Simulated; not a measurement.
**Atomic calculation for O (charge +0.5)**

O with charge +0.5 in the configuration [He] 2s2 2p3.5 (2p: 3 up, 0.5 down). Computed at this level: scalar-relativistic Kohn-Sham, LDA (Slater exchange, Perdew-Wang correlation), spin-polarised, spherical densities, finite nucleus (the in-house radial solver).

## Input
```
Z 8
configuration [He] 2s2 2p3 2p0.5
relativity scalar-relativistic
functional lda,pw
spin polarised
nucleus finite rms 2.6991 fm
c 137.035999084
```

Energies in input and log are in hartree, lengths in bohr (the nuclear radius in fm).

## Output
```
1s      1   1.0000         -19.10016650
2s      1   1.0000          -1.20007234
2p      1   3.0000          -0.65868214
1s      2   1.0000         -19.02886350
2s      2   1.0000          -1.04563050
2p      2   0.5000          -0.50656919
Etot -74.3869209423883
Ekin 74.16312962453628
Encl -175.10430269395022
Eh 34.23373418304294
Exc -7.679482056017313
err 8.776062744718034e-11
it 14
```

## Orbitals

```
orbital  occupation  energy (eV)  ⟨r⟩ (bohr)  outer maximum (bohr)
  1s up           1     −519.742      0.2010                 0.130
1s down           1     −517.802      0.2003                 0.130
  2s up           1      −32.656       1.108                 0.862
2s down           1      −28.453       1.145                 0.876
  2p up           3      −17.924       1.148                 0.786
2p down         0.5      −13.784       1.246                 0.818
```

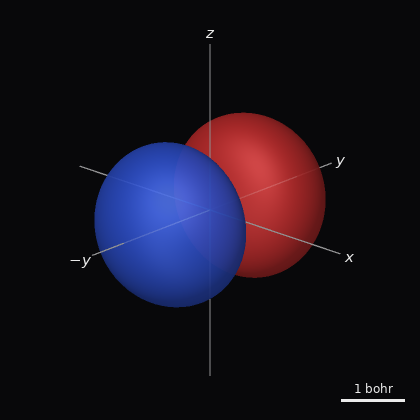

Figure 1. The 2p(y) orbital of up spin. The surface of constant |ψ| that holds about 85 % of the electron is drawn, red where ψ is positive and blue where it is negative. The radial function comes from the spherical calculation and is multiplied by a real spherical harmonic; the overall sign is chosen so that the largest lobe of P(r) is positive; at the scalar-relativistic level it is the large component. It has the nodal plane xz and no radial node. The maximum of P² lies at 0.786 bohr, ⟨r⟩ = 1.15 bohr, 90 % of the charge lies within 1.97 bohr, and the eigenvalue is −17.9 eV, with 3 electrons in the shell for this spin.

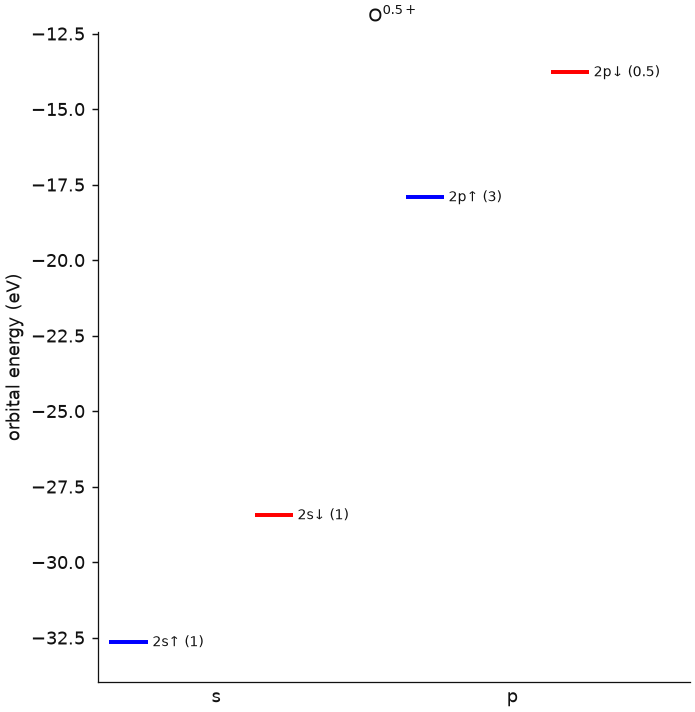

Figure 2. The outer levels are drawn (occupations in brackets, up spins at the left of each column and down spins at the right). The highest occupied level is 2p down at −13.8 eV. From the top down the occupied levels run 2p down (−13.8 eV), 2p up (−17.9 eV), 2s down (−28.5 eV), 2s up (−32.7 eV). The largest exchange splitting (down less up) among the shells drawn in both spins is that of 2s, 4.20 eV.

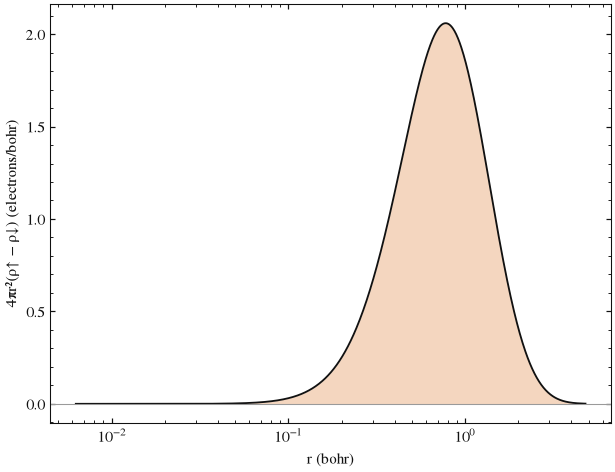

Figure 3. The radial spin density. The curve integrates to 2.5 unpaired electrons, held by 2p (+2.5). Its largest value, 2.06 electrons/bohr, lies near r = 0.77 bohr. Regions of the opposite sign are negligible.

## Key numbers

| quantity | value |
| --- | --- |
| outcome | converged |
| total energy | −74.386921 hartree |
| kinetic energy | 74.163130 hartree |
| electron–nucleus energy | −175.104303 hartree |
| Hartree energy | 34.233734 hartree |
| exchange–correlation energy | −7.679482 hartree |
| radius at density 0.001 e/bohr³ | 3.05 bohr |
| SCF iterations | 14 |
| hardware | 1 CPU thread, shared host |

The run behind this took 0.07 s of wall time on one thread (processor not recorded).
